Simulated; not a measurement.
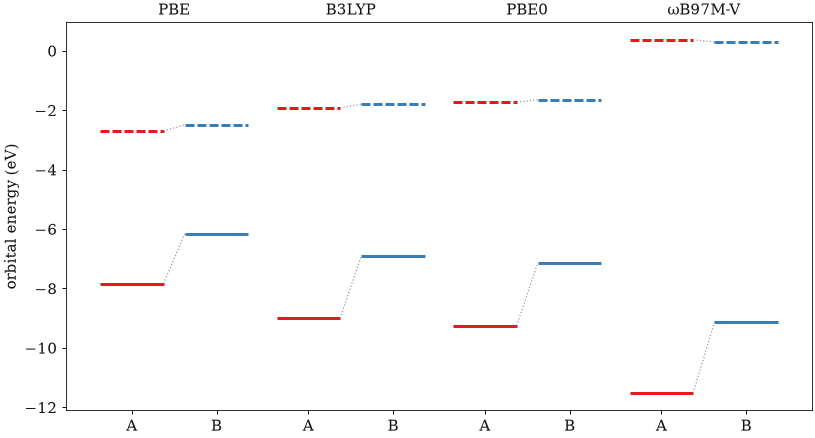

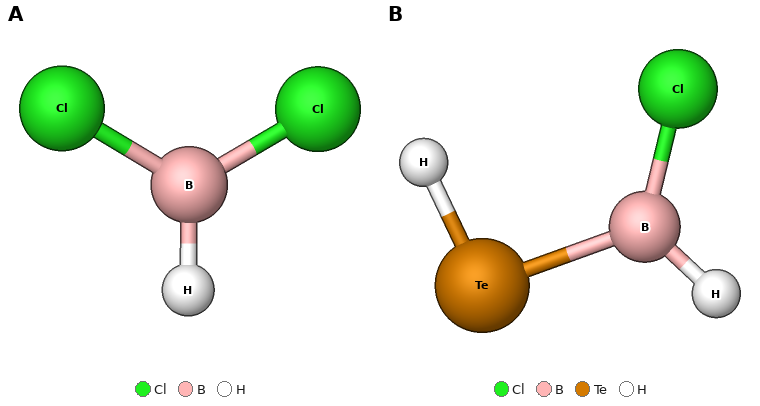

One change: A, BHCl₂ (SMILES ClBCl), becomes B, BH₂TeCl (SMILES ClB[TeH]). Cl on B is replaced by TeH. HOMO (solid) and LUMO (dashed) computed in def2-TZVPP at PBE0-D4/def2-TZVP geometries, both minima by their frequencies, gas phase. Empty levels above zero depend strongly on the basis.

Question: What does the change do to HOMO and LUMO?

Answer: PBE: the HOMO rises by 1.68 eV, the LUMO rises by 0.20 eV, and the separation goes from 5.14 to 3.66 eV. B3LYP: the HOMO rises by 2.10 eV, the LUMO rises by 0.12 eV, and the separation goes from 7.08 to 5.11 eV. PBE0: the HOMO rises by 2.12 eV, the LUMO rises by 0.08 eV, and the separation goes from 7.52 to 5.48 eV. ωB97M-V: the HOMO rises by 2.37 eV, the LUMO falls by 0.07 eV, and the separation goes from 11.88 to 9.44 eV.

Question: Do the functionals agree on the effect?

Answer: Not on every direction; the HOMO shift lies between 1.68 and 2.37 eV and the LUMO shift between −0.07 and 0.20 eV, while the separations themselves differ by up to 6.7 eV between functionals.

Known limits of this run: core potentials past krypton; spin-orbit coupling is left out, and with Te it can shift these values.
